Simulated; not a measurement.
# 1T-SnS₂ 4 layers: electron bands

1T-SnS₂ 4 layers, a = 3.668 Å in the plane. The bands below were calculated with the PBE functional (a plane-wave cutoff of 420 eV and 18 × 18 × 1 k-points). Zero is the top of the valence band.

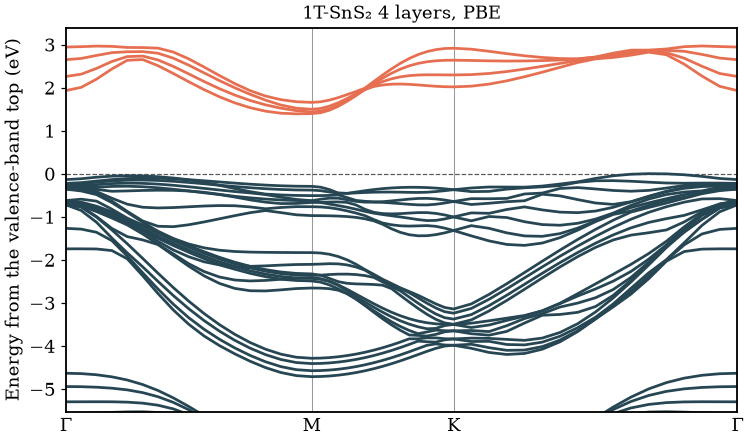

On the lines shown, the highest filled state is between Γ and K (about 31 % of the way from Γ), the lowest empty one between M and Γ (about 6 % of the way from M). That makes an indirect gap of 1.39 eV. Vertical transitions start at 1.68 eV, between M and Γ (about 6 % of the way from M). PBE as a rule gives too small a gap, so the measured one is probably larger. Spin–orbit coupling is left out.

| point | highest filled (eV) | lowest empty (eV) | difference (eV) |
| --- | --- | --- | --- |
| Γ | −0.14 | 1.93 | 2.07 |
| M | −0.29 | 1.40 | 1.69 |
| K | −0.37 | 2.02 | 2.39 |

Run time: 33 s on 4 threads of Intel Xeon Platinum 8559C (Emerald Rapids), shared host (SCF, bands and DOS, PBE-D3(BJ), SnS2, 12 atoms, k-mesh 18×18×1, cutoff 420 eV).
